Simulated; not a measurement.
# BeTe (model cell, started as NiAs type): a soft mode frozen in, part 3 of 3

Aim: this structure of BeTe (model cell, started as NiAs type) is to be tested for unstable modes, and one is followed downhill.

DFT PBEsol, scalar-relativistic, plane waves, PAW; PAW set soft_1.

So far. Step 5 (Energy along the mode, all amplitudes (two of the runs …): The lowest of the steps tried is at 0.45 Å, 27.6 meV/atom below the parent; the bottom of the well need not coincide with a step. Step 7 (The new phase in its own primitive cell): The largest force component left is 0.35 meV/Å and the pressure is 0.001 GPa, within the tolerances set. The cell now holds 27.13 Å³/atom. The relaxed cell has a = 3.992, c = 7.864 Å (conventional setting).

The structure was built from a prototype and need not be the compound's stable phase.

## 8. Modes of the new phase, k-mesh 9×9×4, occupations fixed

A relaxed structure may still be a saddle point, so its zone-centre modes are computed. The response to a homogeneous field gives the Born charges and the dielectric tensor, and its change with displacement the Raman tensors.

input.yaml reads:

```yaml
crystal:
  lattice:
    - [3.9918108551, 0.0, 0.0]
    - [-1.9959054276, 3.4570096076, 0.0]
    - [0.0, 0.0, 7.8638019262]
  atoms:
    - { symbol: Be, position: [0.0, 0.0, 0.1491136216] }
    - { symbol: Be, position: [0.0, 0.0, 0.6491136216] }
    - { symbol: Te, position: [0.3333333333, 0.6666666667, 0.1709328194] }
    - { symbol: Te, position: [0.6666666667, 0.3333333333, 0.6709328194] }
kpoints:
  mp_grid: { grid: [9, 9, 4] }
hamiltonian:
  xc: pbesol
  pseudopotentials: { kind: paw, paw: { folder: soft_1 }, xc_functional: pbe }
scf:
  occupations: { method: fixed }
output:
  eigenvalues: true
phonons:
  method: dfpt
  dielectric: true
  rigid_motions: translations
  raman: true
```

Run with:

```console
> dft run input.yaml --threads 4 --pin off --max-ram 10240MiB --backend cpu --events-out ev --progress --plain --runs-dir out
```

Numbers of over 12 decimals in the logs are rounded to 6 here.

The program printed:

```text
[...]
Crystal: 4 atoms, lattice volume = 108.518 Å³
Basis set: ecut = 420 eV, 2151 PW (Γ), exchange–correlation on 54×54×108 points (8 copies of the dense FFT grid, shifted against one another)
Bands: 22, of which v1, the nominal top of the filled ones, is band 18 counted from 1 (17 counted from 0)
Symmetry: 12 space group operations
k-points: 95 of 324 (irreducible under 2 space group operations, time reversal used)
[...]
SCF iter   1: F=—  HF=-13984.351010 eV  |F-HF|=—  |Δ(HF+E_count)|=         —  Δρ=2.86e-2  dr2=9.16e-1  ethr=3.10e-3  ⟨swp⟩=5.1  Hψ=9266  notcnv=0  defer=137
[...]
SCF iter  10: F=-13984.108268 eV  HF=-13984.108268 eV  |F-HF|=5.46e-12  |Δ(HF+E_count)|=  2.13e-10  Δρ=4.72e-8  dr2=3.11e-12  ethr=1.00e-12  ⟨swp⟩=11.2  Hψ=13899  notcnv=0
SCF 1 converged in 10 iterations: F = -13984.108268 eV  dr2 = 3.11e-12
[...]
NSCF: frozen V_eff on 4 k-points
DFPT response loops at Γ: preconditioner auto → Resta (q_TF=auto, 2.270 Å⁻¹)  ε∞=6.1 (no band partly filled); β = 1.00, the filter's whole step (`scf.mixing.beta` (0.50) is not read by the response loops at its default; to damp them type it under 1.00, their step now; it binds the ground state too); Broyden in place of MSR1
── the response to a field inside a basis, on 12×12×6 k-points: an SCF that follows is theirs, and a resumed run solves both again ──
Bands: 19, of which v1, the nominal top of the filled ones, is band 18 counted from 1 (17 counted from 0)
k-points: 126
[...]
Eigensolver: Dense (126 Hₖ)
SCF iter   1: F=—  HF=-13984.092736 eV  |F-HF|=—  |Δ(HF+E_count)|=         —  Δρ=9.26e-5  dr2=2.21e-6  ethr=1.00e-1
[...]
SCF iter   6: F=-13984.092741 eV  HF=-13984.092741 eV  |F-HF|=3.64e-12  |Δ(HF+E_count)|=  7.82e-11  Δρ=6.75e-8  dr2=6.66e-12  ethr=1.00e-12
SCF 1 converged in 6 iterations: F = -13984.092741 eV  dr2 = 6.66e-12
[...]
SCF converged after 10 iterations
Free energy (F): -13984.108268 eV
[...]
Internal energy: -13984.108268 eV  (E = F + TS)
E sigma→0 (E₀):  -13984.108268 eV
Fermi energy:    4.568737 eV
[...]
--- Band table (eV; the first three rows and the last of 95) ---
  k-point 0: bands = [... 14 lower, 4.0104, 4.0104, 4.0174, 4.0174, 7.8378, 8.6844, 9.2941, 9.2941]
  k-point 1: bands = [... 14 lower, 4.0121, 4.0121, 4.0170, 4.0170, 8.2029, 8.6587, 9.2995, 9.2995]
  k-point 2: bands = [... 14 lower, 4.0152, 4.0152, 4.0152, 4.0152, 8.5435, 8.5435, 9.3295, 9.3295]
  k-point 94: bands = [... 14 lower, 1.9077, 1.9077, 3.7833, 3.7833, 7.9891, 7.9891, 10.0796, 10.0796]
--- Phonons (Γ-DFPT): 4 representative perturbations + reference, on 95 of 324 k-points (Σ response iterations 12) ---
  k mesh reduced under 2 symmetry operations, with k and −k counted as one. Each operation leaves every solved perturbation unchanged. A smaller set is not considered because the run solves the response to a homogeneous field
  ASR residual: 2.930e-5 → 0.000e0 eV/Å²; symmetrization residual: 2.546e-6 eV/Å²
  ASR residual per site (eV/Å²): 2.86e-5 2.86e-5 2.93e-5 2.93e-5
[...]
ε∞ (high-frequency dielectric tensor):
        7.381373     0.000000     0.000000
       -0.000000     7.381373     0.000000
        0.000000    -0.000000     4.429836
  ε⁰ (static dielectric tensor: ions relaxed, cell fixed):
        8.596661    -0.000000     0.000000
       -0.000000     8.596661    -0.000000
        0.000000    -0.000000     8.962287
  ε⁰ − ε∞ (ionic part):
        1.215288    -0.000000     0.000000
       -0.000000     1.215288    -0.000000
        0.000000    -0.000000     4.532451
  softest optical mode at Γ: 19.39 cm⁻¹; the repairs (sum rule, projections) moved no ω² at Γ by more than (1.34 cm⁻¹)²
  Born effective charges Z* (e; rows j = field, columns β = displacement):
    site 0:
         1.96207   -0.00000   -0.00000
         0.00000    1.96207    0.00000
        -0.00000    0.00000    0.41327
    site 1:
         1.96207   -0.00000    0.00000
         0.00000    1.96207   -0.00000
         0.00000   -0.00000    0.41327
    site 2:
        -1.96207    0.00000   -0.00000
        -0.00000   -1.96207    0.00000
        -0.00000    0.00000   -0.41327
    site 3:
        -1.96207    0.00000    0.00000
        -0.00000   -1.96207   -0.00000
         0.00000   -0.00000   -0.41327
  Z* charge neutrality: 8.763e-3 e pre-enforcement
  solved inside a basis spanned on kpoints, on 12×12×6 k-points transformed towards the longest dipole: ε∞ is read to err by 3.1e-2, Z* by 2.0e-2 e (field_mesh: kpoints solves on kpoints); Z* is corrected for what the basis lacks
  Raman tensors (in the event stream and the table raman_tensors.tsv): an entry may err by 2.4e-1 Å², one of the second-order susceptibility by 1.0e0 pm/V (basis, points and sum rule); their sum over the sites missed zero by 1.972e-4 Å² ahead of its enforcement
  optical modes at Γ without the LO–TO term, one row a degenerate level:
      ω (cm⁻¹)  modes    IR ((D/Å)²/amu)  static Raman (Å⁴/amu)  depolarisation
         19.39      2             0.0000                 5.2700           0.750
         40.68      1             0.0000                 0.0000               —
         63.72      1             0.9362                53.8742           0.203
         86.13      1             0.0000                 0.0000               —
        584.19      2            42.2047                 3.8178           0.750
        585.80      2             0.0000               192.8583           0.750
  optical modes at Γ + LO–TO along q̂ = [1.0000, 0.0000, 0.0000]:
      ω (cm⁻¹)  modes    IR ((D/Å)²/amu)  static Raman (Å⁴/amu)  depolarisation
         19.39      2             0.0000                 5.2700           0.750
         40.68      1             0.0000                 0.0000               —
         63.72      1             0.9362                53.8742           0.203
         86.13      1             0.0000                 0.0000               —
        584.19      1            21.1023                 1.9089           0.750
        585.80      2             0.0000               192.8583           0.750
        630.45      1            21.1023                 4.9220           0.750
  optical modes at Γ + LO–TO along q̂ = [0.0000, 1.0000, 0.0000]:
      ω (cm⁻¹)  modes    IR ((D/Å)²/amu)  static Raman (Å⁴/amu)  depolarisation
         19.39      2             0.0000                 5.2700           0.750
         40.68      1             0.0000                 0.0000               —
         63.72      1             0.9362                53.8742           0.203
         86.13      1             0.0000                 0.0000               —
        584.19      1            21.1023                 1.9089           0.750
        585.80      2             0.0000               192.8583           0.750
        630.45      1            21.1023                 4.9220           0.750
  optical modes at Γ + LO–TO along q̂ = [0.0000, 0.0000, 1.0000]:
      ω (cm⁻¹)  modes    IR ((D/Å)²/amu)  static Raman (Å⁴/amu)  depolarisation
         19.39      2             0.0000                 5.2700           0.750
         40.68      1             0.0000                 0.0000               —
         86.13      1             0.0000                 0.0000               —
         90.63      1             0.9362                43.9515           0.162
        584.19      2            42.2047                 3.8178           0.750
        585.80      2             0.0000               192.8583           0.750
```

Wall time 7.3 min (4 threads of Arm Neoverse V1, shared host); peak memory 2.3 GiB.

Numbers from this step:

| Item | Value |
| --- | --- |
| sum-rule residual before enforcement | 2.93e-5 eV/Å² |
| miss of the charge sum rule | 0.008763 e |
| estimated error of the dielectric tensor | 0.03081 |
| estimated error of the Born charges | 0.01990 e |
| point group | 6mm |
| highest optical mode at the zone centre (no LO-TO term) | 585.8 cm⁻¹ |
| lowest optical zone-centre mode | 19.39 cm⁻¹ |
| mean high-frequency dielectric constant | 6.398 |
| largest Born charge (third of the trace) | 1.446 e |
| mean static dielectric constant | 8.719 |
| top of the zone-centre spectrum with the field | 630.5 cm⁻¹ |

Patterns of degenerate modes are one choice out of their space. The modes at Γ (shares of kinetic energy by element, %):

```tsv
mode	frequency (cm⁻¹)	symmetry	Be %	Te %
1	0.0	acoustic	7	93
2	0.0	acoustic	7	93
3	0.0	acoustic	7	93
4	19.4	E2	7	93
5	19.4	E2	7	93
6	40.7	B1	1	99
7	63.7	A1	93	7
8	86.1	B1	99	1
9	584.2	E1	93	7
10	584.2	E1	93	7
11	585.8	E2	93	7
12	585.8	E2	93	7
```

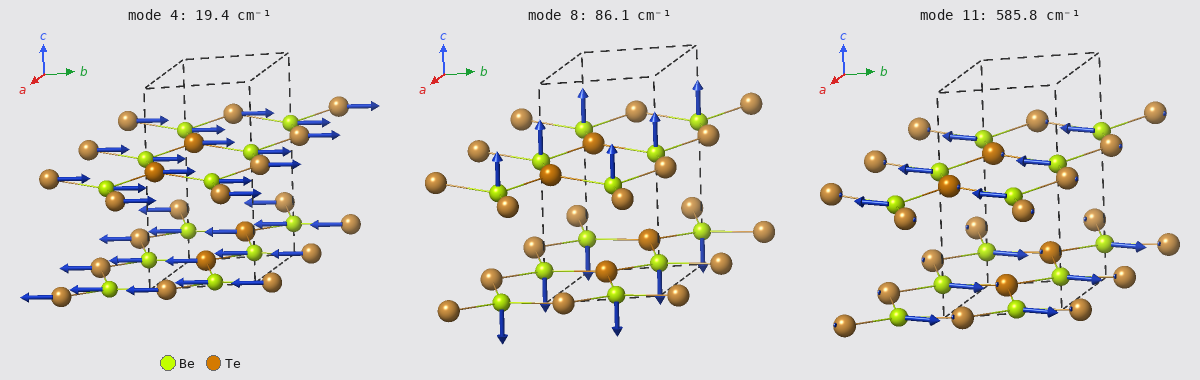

Displacement patterns of modes 4, 8 and 11 at Γ; arrows are exaggerated. 2×1×1 cells are drawn. Some periodic images of atoms are drawn too.

Optical modes at the zone centre, without and with the macroscopic field of the longitudinal modes; each column is sorted by frequency, so a row need not hold one and the same mode. Modes with and without the field, by row:

```tsv
rank among optical modes	no field (cm⁻¹)	q along (1, 0, 0) (cm⁻¹)	q along (0, 0, 1) (cm⁻¹)
1	19.4	19.4	19.4
2	19.4	19.4	19.4
3	40.7	40.7	40.7
4	63.7	63.7	86.1
5	86.1	86.1	90.6
6	584.2	584.2	584.2
7	584.2	585.8	584.2
8	585.8	585.8	585.8
9	585.8	630.5	585.8
```

Born charge (rows field, columns displacement) (e), principal values of the symmetric part by kind of site:

```tsv
atom	atoms with these values	low	middle	high	mean
Be1	2	0.41	1.96	1.96	1.45
Te3	2	-1.96	-1.96	-0.41	-1.45
```

In full for Be1:

```
1.96 0.00 0.00
0.00 1.96 0.00
0.00 0.00 0.41
```

High-frequency dielectric tensor:

```
7.38 0.00 0.00
0.00 7.38 0.00
0.00 0.00 4.43
```

Static dielectric tensor (ions relaxed, fixed cell):

```
8.60 0.00 0.00
0.00 8.60 0.00
0.00 0.00 8.96
```

Transverse modes. Lines of the infrared spectrum (strongest = 100):

```tsv
position (cm⁻¹)	relative intensity
19	0.0
41	0.0
64	2.2
86	0.0
584	100
586	0.0
```

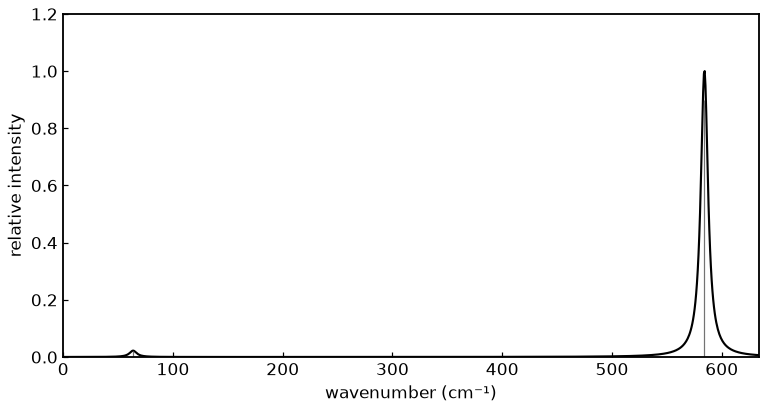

The infrared spectrum, broadened with Lorentzians of width 8 cm⁻¹; bars mark the lines.

Activity x (w_L - w)^4 (n + 1)/w, 532 nm, 300 K; the tensors are static ones, while 532 nm light lies above the computed direct gap, where resonance would change the heights; modes without the macroscopic field alone. Raman lines, with heights relative to the strongest:

```tsv
position (cm⁻¹)	relative intensity
19	96
41	0.0
64	100
86	0.0
584	0.2
586	10
```

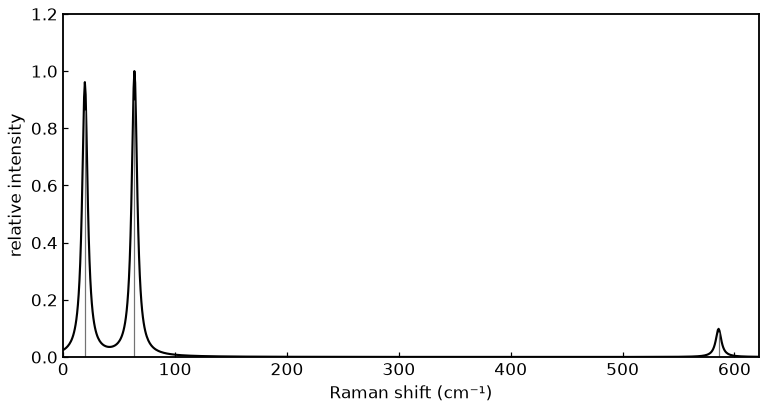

The Raman spectrum, broadened with Lorentzians of width 6 cm⁻¹; bars mark the lines.

Before it was imposed, the acoustic sum rule was missed by 2.9e-5 eV/Å² and the charge sum rule by 0.0088 e. Small misses are needed for a sound result but don't prove that mesh and cutoff are converged. The lowest optical mode is real, 19.4 cm⁻¹.

## 9. Results

```
unstable mode of the parent                                                      : q = (0, 0, 0), 178i cm⁻¹
depth at the lowest point sampled                                                : 27.6 meV/atom
largest atomic shift at that point                                               : 0.45 Å
space group reached (within 0.01 Å)                                              : P6_3mc
energy gained over the parent (first relaxation, on the mesh of the frozen mode) : 129 meV/atom
volume per atom, phase reached                                                   : 27.1 Å³
gap on the k-mesh, phase reached                                                 : 1.60 eV
lowest optical zone-centre mode, phase reached                                   : 19.4 cm⁻¹
highest optical mode at the zone centre (no LO-TO term), phase reached           : 586 cm⁻¹
```

In words: Along this mode the structure falls into P6_3mc, 129 meV/atom below the parent. At the parent's cell the well is 27.63 meV/atom deep on the steps tried, with its lowest point at a shift of 0.45 Å. Relaxing atoms and cell changes the gain by +101.67 meV/atom against the lowest step (energies at zero smearing). Most of the total comes from this relaxation. The new phase has no imaginary mode at the zone centre of its cell; other wavevectors were not checked. Each path keeps the symmetry of its pattern, so a lower phase may lie along a pattern not tried. With no gap, or one that is small against the smearing, the frequencies hang on the k mesh and the smearing, most of all near Kohn anomalies. Spin-orbit coupling is left out, which can matter for the heavy elements here. The PAW files were made for PBE and serve the other functionals too. A phonon run warned that its eigensolver left some bands unconverged in a pass. The starting cell was built on a prototype and not taken from a measurement, so the phase need not exist.

[Logs are printed without paths, hosts, clocks, repeated set-up lines and the standing remarks that a program may print on its own settings, such as how far it seeks lower states.]

[Hosts, paths, dates, database ids (printed as entryN), source tags and the programs' standing remarks are cut or masked in the printed files.]
